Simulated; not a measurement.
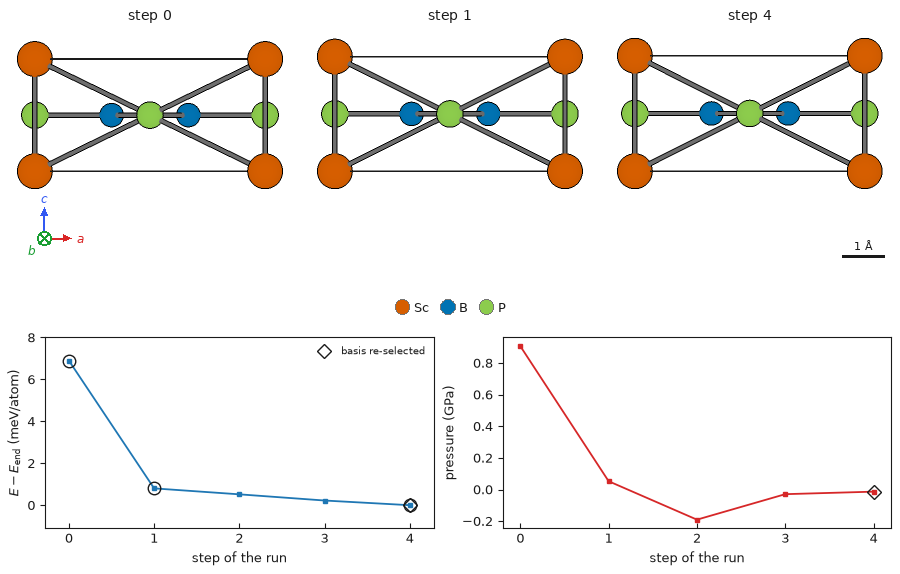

Frames of a relaxation of solid ScB$_{2}$P$_{3}$ (a generated structure, set up in P6/mmm) (coarse preliminary run), marked on the history of the run. Style: ball-and-stick. Shown: the cell of the calculation, along the b axis.

Level of theory: DFT PBE, scalar-relativistic, plane waves, PAW.

Input
```yaml
crystal:
  lattice:
    - [6.4032856239, 0.0, 0.0]
    - [-3.2016428119, 5.545408018, 0.0]
    - [0.0, 0.0, 2.7019862365]
  atoms:
    - { symbol: Sc, position: [0.0, 0.0, 0.0] }
    - { symbol: B, position: [0.3333333333, 0.6666666667, 0.5] }
    - { symbol: B, position: [0.6666666667, 0.3333333333, 0.5] }
    - { symbol: P, position: [0.5, 0.0, 0.5] }
    - { symbol: P, position: [0.0, 0.5, 0.5] }
    - { symbol: P, position: [0.5, 0.5, 0.5] }
basis:
  ecutwfc: 420
kpoints:
  mp_grid: { grid: [3, 3, 6] }
hamiltonian:
  xc: pbe
scf:
  occupations: { method: gaussian, width: 0.1 }
  lower_state_search: "off"
output:
  forces: true
  stress: true
  eigenvalues: true
relax:
  adjacent_minimum: "off"
  f_tol: 0.04
  max_steps: 70
  cell: { stress_tol: 0.4 }
```

Command:
```bash
dft run input.yaml --threads 1 --pin off --max-ram 2560MiB --backend cpu --events-out ev --progress --plain --runs-dir out
```

**Describe the path.**

After 3 accepted moves (4 points after the start) the energy has fallen by 6.9 meV per atom. All forces vanish by symmetry, so only the cell relaxes. Pressure: 0.91 GPa at the start and −0.01 GPa at the end. The SCF was repeated once at an unchanged geometry on a basis and grid sized afresh for the cell, which shifted the energy by 0.2 meV per atom at most. No atom moves by more than 0.005 Å relative to the cell. The volume changes by +2.6 %, with a = b 6.403 → 6.391 Å (−0.2 %), c 2.702 → 2.782 Å (+3.0 %). Among the contacts that change: Sc1–Sc1 2.702 → 2.782 Å, Sc1–P4 3.475 → 3.485 Å. The space group stays P6/mmm (No. 191). Cost: 28 s on 1 thread of Intel(R) Xeon(R) Processor @ 2.50GHz (Skylake/Cascade Lake), on a shared host, peak memory 0.4 GiB. Energy changes below include the shifts from bases selected anew. From step 0 to 1: volume +2.0 %, energy −6.1 meV per atom. From step 1 to 4: volume +0.5 %, energy −0.8 meV per atom.

Limits of the set-up: the k-point mesh may be coarse for a cell with partly filled bands.
